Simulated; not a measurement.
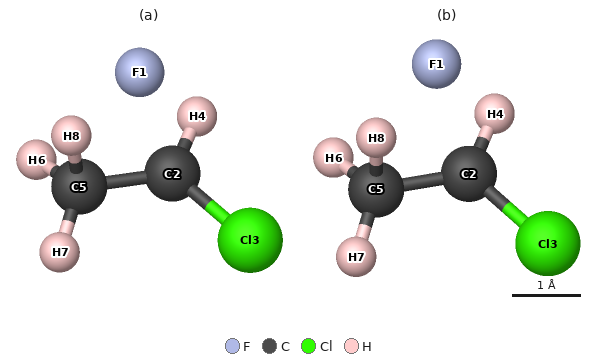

The structure of C2H4ClF before (left) and after (right) a constrained relaxation, at one scale.

A ball-and-stick model, seen from a free direction.

The reaction that was planned forms F1–H8 and breaks F1–C2, C5–H8 (atoms numbered from 1 in input order).

The calculation used RKS PBE0-D4/def2-SVP.

Input
```yaml
crystal:
  periodic: [false, false, false]
  atoms:
    - {symbol: F, position_ang: [-1.456200, -0.660300, 1.170800]}
    - {symbol: C, position_ang: [0.579300, -0.560600, -0.060200]}
    - {symbol: Cl, position_ang: [0.396800, -1.765700, -1.188400]}
    - {symbol: H, position_ang: [1.091300, -0.838300, 0.850500]}
    - {symbol: C, position_ang: [0.036200, 0.736500, -0.229500]}
    - {symbol: H, position_ang: [0.556700, 1.518700, 0.311100]}
    - {symbol: H, position_ang: [-0.249400, 1.004500, -1.239800]}
    - {symbol: H, position_ang: [-0.954500, 0.565100, 0.385500]}
basis:
  gaussian: {orbitals: def2-SVP}
hamiltonian: {xc: pbe0, dispersion: d4}
relax: {f_tol: 0.04, max_steps: 150, escape_saddle: false, constraints: [{distance: [0, 7]}, {distance: [0, 1]}, {distance: [4, 7]}]}
```

Run as
```bash
dft run in.yaml --threads 2 --pin off --events-out ev --progress --plain --max-ram 4352MiB
```

Summarise the run.

Answer. The atom that moves furthest after the best rigid fit is F1 (0.15 Å). Largest moves by element: F 0.15 Å, H 0.11 Å, Cl 0.06 Å, C 0.05 Å. Near-neighbour distances that change, for instance: C5–H6 1.084 → 1.096 Å, C2–H4 1.081 → 1.092 Å, C2–Cl3 1.661 → 1.671 Å, C2–C5 1.416 → 1.410 Å. Bond angles that change, for instance: C2–C5–H8 97.3° → 89.1°, H7–C5–H8 107.5° → 112.1°. After 5 geometry steps the energy has fallen by 0.079 eV. The largest force component left free by the constraints goes from 0.66 to 0.027 eV/Å. Cost: 10 s on 2 threads of Arm Neoverse V2, with other jobs on the host.
